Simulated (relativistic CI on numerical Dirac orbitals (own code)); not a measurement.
```
atom Co  Z=27  charge=2  electrons=25
nucleus A=59  rms_radius_fm=3.7875
hamiltonian dirac-coulomb  breit=on  qed=on  c_scale=1
orbitals kli  potential=per-configuration
slater_scale 0.7
correlation none
mixing on
configurations
  [Ar] 3d7
  [He] 2s2 2p5 3s2 3p6 3d8
end
absorption L2,3 T=300 lorentz=0.4 gauss=0.3
crystal_field Td 10Dq=-2800
```

Multiplet model: relativistic Dirac–Coulomb–Breit theory, one configuration a step, Slater integrals scaled by 0.7, 300 K, Voigt broadening (Lorentzian 0.4 eV, Gaussian 0.3 eV full widths), computed with a radial Dirac CI code. Dichroism is for the ground state at zero temperature, magnetised by an exchange field of 10 meV on Sz (linear: z less the mean of x and y).

The L₂,₃ X-ray absorption spectrum that results:

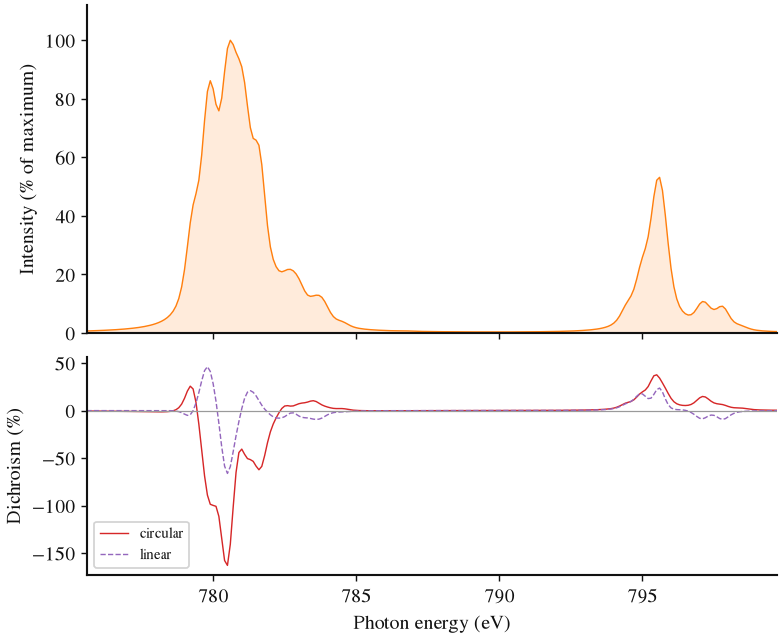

The main maxima lie at 779.9 eV (86), 780.6 eV (100), 782.7 eV (22), 795.6 eV (53), 797.1 eV (11) and 797.8 eV (9), heights in % of the largest; the centroid is at 784.2 eV. The lower edge holds 0.77 of the intensity (branching ratio, edges parted at 791 eV), and the core spin-orbit splitting of the orbitals is 15.4 eV. The ground state has S = 1.50. The circular dichroism (Δm = −1 less Δm = +1) is largest at 780.5 eV, −163 % of the isotropic maximum; its integrals over the lower and upper edge are −0.175 and 0.059 of the sum over the three polarisations. The magnetised ground state has ⟨Lz⟩ = −0.68 and ⟨Sz⟩ = −1.48.

Limits of the model: free-ion energies, so absolute edge positions are off by a few eV from solids.
